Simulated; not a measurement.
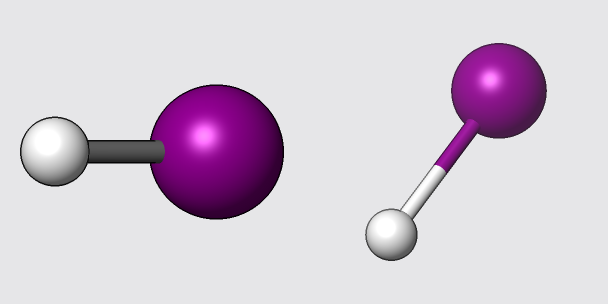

Both panels show the same species. Colours: iodine pink, hydrogen white.

Computed geometry: PBE0-D4/def2-TZVP optimisation.

What does the picture show?

Formula HI. The point group is C∞v.

Time and hardware: the PBE0-D4/def2-TZVP relaxation behind this (2 atoms in its input) took 0.85 s (wall time) on 4 threads (processor not recorded). The program was a development build.
